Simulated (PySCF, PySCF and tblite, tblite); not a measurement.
# C8H10Si: a path driven as a shift of bonds, and NMR exchange

Aim: the barrier and rate of a shift of bonds in C8H10Si (`[SiH3][C@@]12[C@H]3C=C[C@@H]1[C@@H]2C=C3`), and what it does to NMR lines.

Computed with tblite 0.8.0 (tight binding) and PySCF 2.14.0 (DFT, with response routines of our own); each step states its level. Atoms count from 0 throughout.

## 1. The molecule as given

19 atoms, charge 0, multiplicity 1; geometry from: force field or distance geometry start.

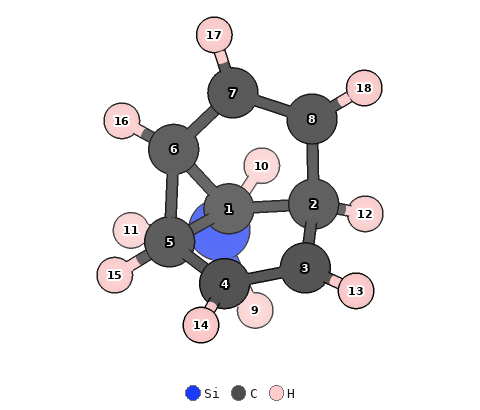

The starting geometry (silicon blue, carbon dark grey, hydrogen pink), atoms numbered.

## 2. GFN2-xTB relaxation, start minimum

Job settings and geometry (Å):

```
{"job": {"xc": "GFN2-xTB", "basis": "xTB", "kind": "relax"}, "charge": 0, "multiplicity": 1}
Si     1.892900     0.238400     1.415600
C      0.373400     0.133500     0.373400
C      0.319100    -0.817400    -0.821200
C     -0.060300     0.141400    -1.965500
C     -0.534500     1.278200    -1.418700
C     -0.472500     1.324500     0.052300
C     -1.004700     0.207100     0.956900
C     -1.635700    -1.026000     0.444700
C     -0.913400    -1.659500    -0.509600
H      3.048400     0.674800     0.614700
H      2.210500    -1.074800     2.021500
H      1.692900     1.217700     2.519400
H      1.211400    -1.394300    -0.996400
H     -0.018300    -0.114500    -3.008900
H     -0.915900     2.118000    -2.007200
H     -0.260500     2.290500     0.513700
H     -1.153500     0.423400     2.014700
H     -2.592400    -1.394900     0.817200
H     -1.196700    -2.557000    -1.023900
```

Run with:

```bash
OMP_NUM_THREADS=1 python ens_run.py task.json out
```

This one command runs the whole study; its stages follow in the order run.

What it wrote:

```text
step      E/eV     max force
  0    -649.83906    1.703
  1    -649.95743    0.976
  2    -650.01987    0.584
  3    -650.06930    0.395
  4    -650.09296    0.308
  5    -650.10958    0.275
  6    -650.12039    0.300
  7    -650.13473    0.261
  8    -650.14910    0.313
  9    -650.16260    0.320
 10    -650.17460    0.251
 11    -650.18468    0.228
 12    -650.19206    0.215
 13    -650.19833    0.200
 14    -650.20444    0.191
 15    -650.21030    0.214
 16    -650.21556    0.221
 17    -650.21889    0.155
 18    -650.22073    0.083
 19    -650.22194    0.087
 20    -650.22261    0.051
 21    -650.22288    0.034
 22    -650.22303    0.028
 23    -650.22320    0.036
 24    -650.22340    0.039
 25    -650.22357    0.033
 26    -650.22368    0.024
 27    -650.22375    0.020
 28    -650.22380    0.017
 29    -650.22384    0.014
 30    -650.22387    0.012
 31    -650.22389    0.013
 32    -650.22391    0.014
 33    -650.22393    0.010
 34    -650.22394    0.006
 35    -650.22395    0.007
 36    -650.22395    0.007
 37    -650.22396    0.009
 38    -650.22398    0.010
 39    -650.22400    0.010
 40    -650.22402    0.012
 41    -650.22404    0.013
 42    -650.22406    0.014
 43    -650.22408    0.011
 44    -650.22409    0.006
 45    -650.22410    0.005
 46    -650.22410    0.004
 47    -650.22410    0.004
 48    -650.22410    0.003
```

Gain 0.385 eV; displacement 0.14 Å root mean square.

## 3. Relaxed scan, to the middle

Job settings and geometry (Å):

```
{"job": {"xc": "GFN2-xTB", "basis": "xTB", "coordinate": [["d", [5, 6], 1], ["d", [3, 8], -1]], "kind": "drive"}, "charge": 0, "multiplicity": 1}
Si     2.006013     0.250511     1.501974
C      0.474411     0.122567     0.432756
C      0.379056    -0.811636    -0.781692
C     -0.122109     0.074760    -1.895566
C     -0.615896     1.211809    -1.403175
C     -0.404124     1.287151     0.039762
C     -0.944664     0.159270     0.949823
C     -1.659650    -0.966114     0.354163
C     -0.909467    -1.568167    -0.569887
H      3.132549     0.689623     0.675377
H      2.293498    -1.061441     2.086221
H      1.746505     1.228151     2.561052
H      1.257879    -1.413021    -1.004973
H     -0.177469    -0.262820    -2.915839
H     -1.107030     1.989684    -1.961650
H     -0.321727     2.255946     0.512290
H     -1.181871     0.461356     1.960312
H     -2.656889    -1.244400     0.647769
H     -1.198819    -2.393979    -1.196181
```

What it wrote:

```text
point  coordinate     E/eV
  0     -0.552     -650.18762
  1     -0.390     -650.08710
  2     -0.202     -649.96650
  3     -0.006     -649.90652
```

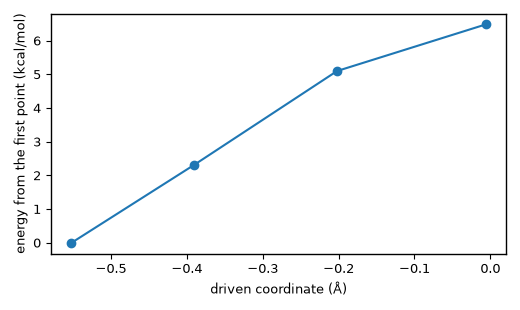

Energy along the scan.

## 4. Relaxed scan, from the middle, back

Job settings and geometry (Å):

```
{"job": {"xc": "GFN2-xTB", "basis": "xTB", "coordinate": [["d", [5, 6], 1], ["d", [3, 8], -1]], "kind": "drive"}, "charge": 0, "multiplicity": 1}
Si     2.024020     0.273743     1.535840
C      0.493064     0.132948     0.455547
C      0.474145    -0.814864    -0.731859
C     -0.302696    -0.102744    -1.794276
C     -0.625182     1.184064    -1.370006
C     -0.303083     1.320580    -0.023012
C     -0.909725     0.048706     1.001686
C     -1.636584    -0.934149     0.336574
C     -0.911476    -1.378662    -0.766228
H      3.142879     0.713008     0.698556
H      2.310554    -1.045542     2.104346
H      1.767302     1.246364     2.599685
H      1.341917    -1.415350    -0.962428
H     -0.327367    -0.421702    -2.821679
H     -1.186352     1.899718    -1.943424
H     -0.333955     2.256393     0.509107
H     -1.191270     0.460952     1.955975
H     -2.660792    -1.187308     0.543473
H     -1.188662    -2.226814    -1.367718
```

What it wrote:

```text
point  coordinate     E/eV
  0     -0.109     -649.92883
  1     -0.206     -649.96916
  2     -0.301     -650.02543
  3     -0.392     -650.08968
  4     -0.474     -650.14578
  5     -0.553     -650.18761
  6     -0.631     -650.21456
  7     -0.706     -650.22359
```

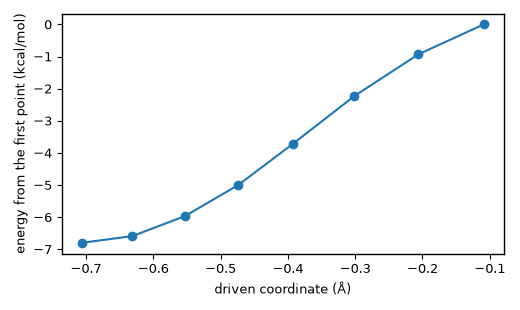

Energy along the scan.

## 5. Relaxed scan, from the middle, on

job is that of step 4.

What it wrote:

```text
point  coordinate     E/eV
  0      0.088     -649.90578
  1      0.186     -649.92419
  2      0.284     -649.96026
  3      0.378     -650.00792
  4      0.463     -650.05236
  5      0.542     -650.08256
  6      0.621     -650.09775
  7      0.699     -650.09537
```

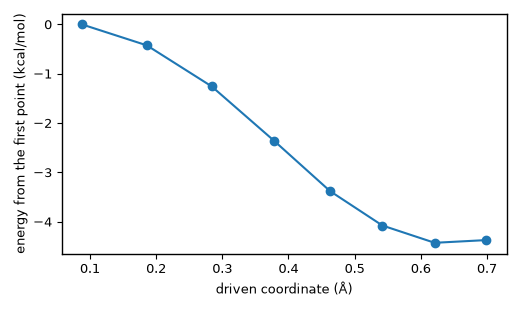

Energy along the scan.

## 6. Nudged elastic band, leg 1

Job settings and geometry (Å):

```
{"job": {"xc": "GFN2-xTB", "basis": "xTB", "kind": "neb"}, "charge": 0, "multiplicity": 1}
Si     2.001374     0.257159     1.501514
C      0.470842     0.123171     0.431600
C      0.379296    -0.807943    -0.785529
C     -0.125711     0.079639    -1.896727
C     -0.623905     1.213368    -1.401126
C     -0.412362     1.285315     0.041996
C     -0.948281     0.152407     0.948920
C     -1.658527    -0.974417     0.350216
C     -0.905792    -1.570635    -0.575550
H      3.122825     0.717178     0.679450
H      2.303454    -1.057114     2.072926
H      1.730878     1.221579     2.570105
H      1.260421    -1.405043    -1.011098
H     -0.179881    -0.255069    -2.917952
H     -1.117411     1.991479    -1.957255
H     -0.333880     2.253060     0.517533
H     -1.186951     0.451116     1.960168
H     -2.654409    -1.257868     0.643564
H     -1.191318    -2.396160    -1.203823
```

What it wrote:

```text
image   E - E0 / eV
  0       0.0000
  1       0.0189
  2       0.1384
  3       0.3199
  4       0.2529
  5       0.1441
  6       0.1245
```

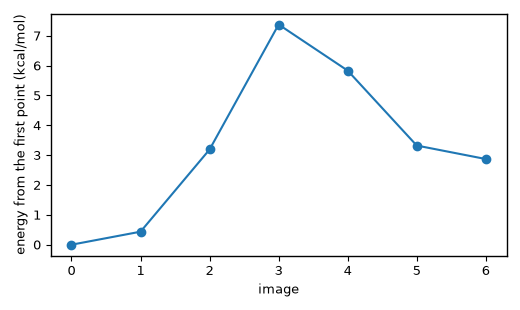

Energy along the band.

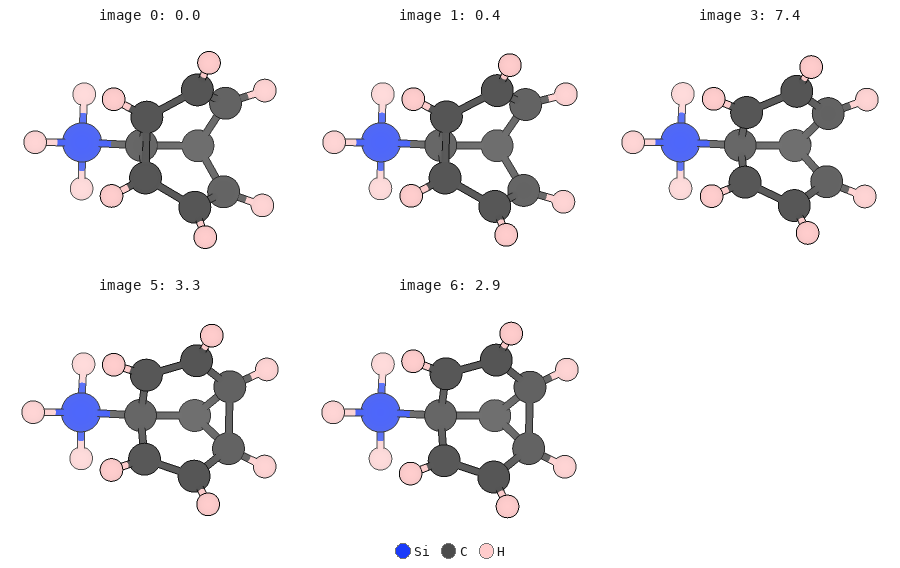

Images along the band, with energies in kcal/mol.

## 7. Saddle search, leg 1

Job settings and geometry (Å):

```
{"job": {"xc": "GFN2-xTB", "basis": "xTB", "kind": "saddle"}, "charge": 0, "multiplicity": 1}
Si     2.020134     0.277816     1.539801
C      0.491057     0.133986     0.456641
C      0.479775    -0.812650    -0.733028
C     -0.308196    -0.104727    -1.790612
C     -0.627277     1.188149    -1.363335
C     -0.291669     1.326807    -0.026446
C     -0.904193     0.026786     1.012608
C     -1.631629    -0.941391     0.339415
C     -0.906965    -1.375318    -0.775311
H      3.136566     0.725275     0.705068
H      2.309567    -1.041454     2.105329
H      1.763729     1.244619     2.608666
H      1.351464    -1.407661    -0.964800
H     -0.327789    -0.419085    -2.820009
H     -1.197122     1.898582    -1.935658
H     -0.332964     2.257668     0.513273
H     -1.185736     0.442991     1.964651
H     -2.658071    -1.193575     0.539016
H     -1.180680    -2.226820    -1.375269
```

What it wrote:

```text
step      E/eV     max force
  0    -649.90418   0.0228
  1    -649.90549   0.0073
  2    -649.90549   0.0000
lowest wavenumbers (cm-1): -375.1 70.7 135.6 176.6 358.3 374.4
```

Point group Cs; 1 imaginary mode, 375i cm⁻¹, carried by C6, C5, C3, C8. Steps downhill from it reached both ends.

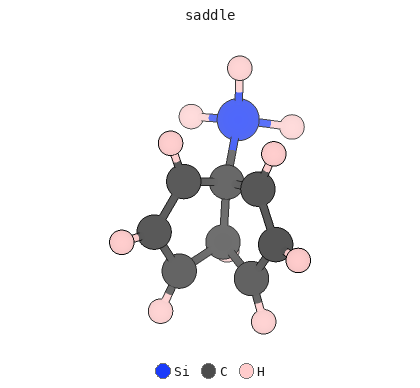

The saddle point.

## 8. Shieldings, start: CAM-B3LYP/pcSseg-1

Job settings and geometry (Å):

```
{"job": {"kind": "nmr", "xc": "CAM-B3LYP", "basis": "pcSseg-1", "pop": false}, "charge": 0, "multiplicity": 1}
Si     2.006013     0.250511     1.501974
C      0.474411     0.122567     0.432756
C      0.379056    -0.811636    -0.781692
C     -0.122109     0.074760    -1.895566
C     -0.615896     1.211809    -1.403175
C     -0.404124     1.287151     0.039762
C     -0.944664     0.159270     0.949823
C     -1.659650    -0.966114     0.354163
C     -0.909467    -1.568167    -0.569887
H      3.132549     0.689623     0.675377
H      2.293498    -1.061441     2.086221
H      1.746505     1.228151     2.561052
H      1.257879    -1.413021    -1.004973
H     -0.177469    -0.262820    -2.915839
H     -1.107030     1.989684    -1.961650
H     -0.321727     2.255946     0.512290
H     -1.181871     0.461356     1.960312
H     -2.656889    -1.244400     0.647769
H     -1.198819    -2.393979    -1.196181
```

What it wrote:

```text
coarse grid: 16512 points
cycle   1  E = -599.9380698719  dE =  2.018e+00  |g| = 3.430e-01  |ddm| = 4.092e+00
cycle   2  E = -599.9578672442  dE = -1.980e-02  |g| = 2.609e-01  |ddm| = 7.679e-01
cycle   3  E = -599.9739783498  dE = -1.611e-02  |g| = 5.580e-02  |ddm| = 3.667e-01
cycle   4  E = -599.9746744300  dE = -6.961e-04  |g| = 2.061e-02  |ddm| = 9.024e-02
cycle   5  E = -599.9747715080  dE = -9.708e-05  |g| = 7.025e-03  |ddm| = 2.675e-02
cycle   6  E = -599.9747845997  dE = -1.309e-05  |g| = 1.895e-03  |ddm| = 9.620e-03
cycle   7  E = -599.9747857889  dE = -1.189e-06  |g| = 9.012e-04  |ddm| = 3.071e-03
final grid: 155312 points
cycle   8  E = -600.0482418479  dE = -3.905e-05  |g| = 4.049e-03  |ddm| = 3.050e-02
cycle   9  E = -600.0482420385  dE = -1.906e-07  |g| = 4.184e-03  |ddm| = 1.084e-02
cycle  10  E = -600.0482461804  dE = -4.142e-06  |g| = 4.812e-04  |ddm| = 4.946e-03
cycle  11  E = -600.0482462192  dE = -3.875e-08  |g| = 3.043e-04  |ddm| = 7.391e-04
cycle  12  E = -600.0482462423  dE = -2.312e-08  |g| = 6.954e-05  |ddm| = 3.717e-04
cycle  13  E = -600.0482462435  dE = -1.190e-09  |g| = 1.666e-05  |ddm| = 9.023e-05
cycle  14  E = -600.0482462436  dE = -1.114e-10  |g| = 6.983e-06  |ddm| = 3.365e-05
converged SCF energy = -600.0482462436

GIAO shielding tensors (ppm)
atom      isotropic    diamagn.    paramagn.     s11        s22        s33       span
  0 Si     414.913     880.222    -465.309    386.621    396.981    461.137     74.517
  1 C      138.668     250.347    -111.679     88.509    132.334    195.162    106.654
  2 C      126.907     243.011    -116.104    107.636    127.647    145.437     37.800
  3 C       42.164     254.886    -212.722    -57.156     31.241    152.406    209.562
  4 C       55.758     249.988    -194.230    -39.888     55.959    151.203    191.091
  5 C      136.659     250.837    -114.178     91.703    143.504    174.771     83.068
  6 C      136.658     250.834    -114.176     91.699    143.499    174.776     83.077
  7 C       55.764     249.986    -194.222    -39.886     55.964    151.214    191.101
  8 C       42.168     254.885    -212.717    -57.156     31.246    152.414    209.570
  9 H       27.894      29.029      -1.135     23.917     26.069     33.695      9.778
 10 H       27.894      29.030      -1.136     23.917     26.070     33.693      9.776
 11 H       28.315      29.370      -1.055     24.406     26.424     34.113      9.707
 12 H       29.064      32.211      -3.147     23.846     27.163     36.184     12.339
 13 H       25.771      31.329      -5.558     22.618     25.998     28.696      6.078
 14 H       26.543      30.224      -3.681     23.445     26.360     29.823      6.378
 15 H       29.037      32.534      -3.497     23.236     27.094     36.780     13.543
 16 H       29.037      32.535      -3.498     23.238     27.095     36.780     13.542
 17 H       26.543      30.226      -3.682     23.446     26.361     29.824      6.378
 18 H       25.771      31.331      -5.559     22.619     25.998     28.697      6.078
```

Run time: 42 s. Hardware: 1 thread of Arm Neoverse V2, shared host; peak memory 1.1 GiB.

This run: HOMO -7.80 eV, LUMO 1.12 eV; dipole 0.49 D.

(Part 1 of 2 ends here.)
